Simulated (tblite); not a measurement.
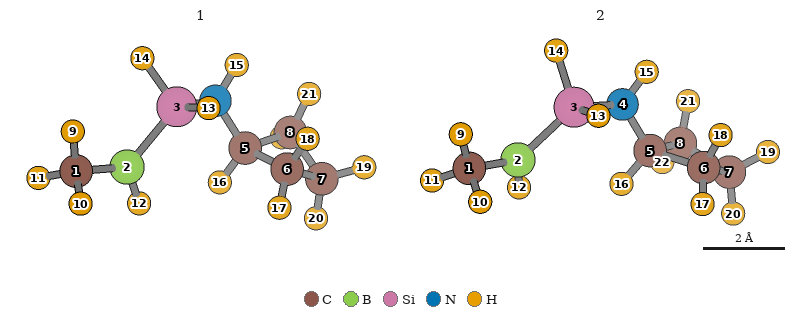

Two geometries of C₅H₁₄BNSi, drawn at one scale. One is the start of a relaxation, the other its converged end. The picture is a ball-and-stick view, seen from a free direction.

All numbers below come from GFN2-xTB geometry optimisation, gas phase in tblite 0.8.0. 

### Which one is relaxed?

Structure 2 is the relaxed one. After 138 geometry steps the energy has fallen by 0.811 eV. The largest move after the best rigid fit is that of H21, 0.85 Å. By element the largest moves are H 0.85 Å, N 0.45 Å, C 0.41 Å, B 0.34 Å, Si 0.18 Å. Near-neighbour distances that change, for instance: C5–C6 1.503 → 1.549 Å, Si3–N4 1.768 → 1.732 Å, C5–C8 1.511 → 1.543 Å, N4–H15 1.041 → 1.010 Å. Among the angles between lasting bonds that change: B2–Si3–H14 105.2° → 115.4°, B2–C1–H9 106.5° → 114.7°, Si3–N4–C5 115.8° → 123.9°. Among other motions, torsion angles change about N4–C5 by about 30°, B2–Si3 by about 20°, C1–B2 by about 20°. Cost: 1.9 s on 1 thread of Arm Neoverse N1, on a shared host.
